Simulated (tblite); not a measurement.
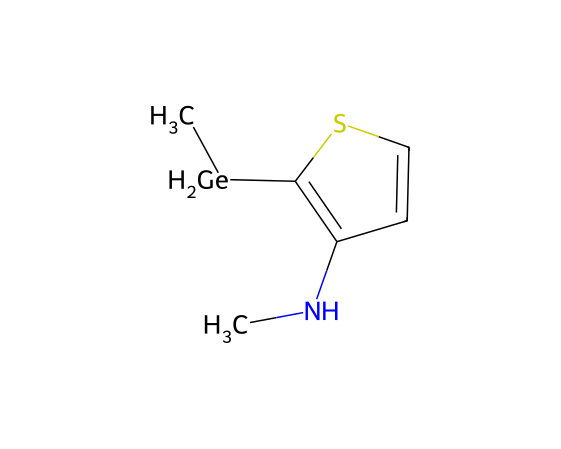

Structural formula above. Computed geometry: GFN2-xTB optimisation. A GFN2-xTB frequency run at this geometry shows a minimum.

What does the molecule look like in three dimensions?

The molecule is C₆H₁₁GeNS. SMILES: `CNc1ccs[c]1[GeH2][CH3]`. This geometry has C1 symmetry. Coordination, clear cases only: 2 C tetrahedral; 4 C trigonal planar; 1 S bent; 1 Ge tetrahedral.

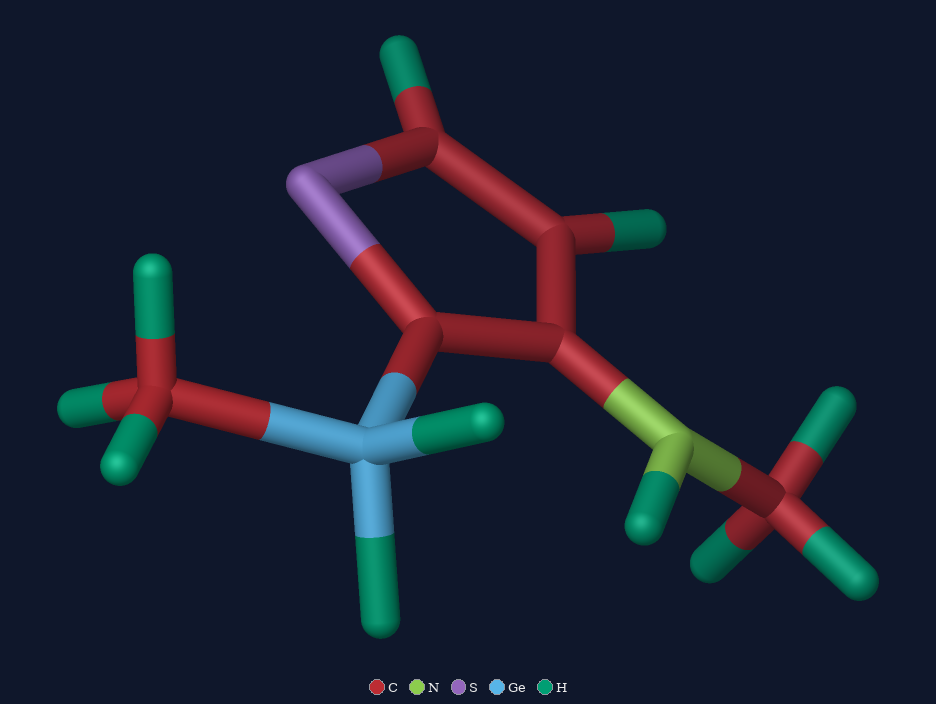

Timing: the GFN2-xTB harmonic vibrations run behind this (20 atoms in its input) took 1.1 s of wall time on one thread of Arm Neoverse V1, with a peak memory of 0.18 GiB. The host was shared with other jobs.
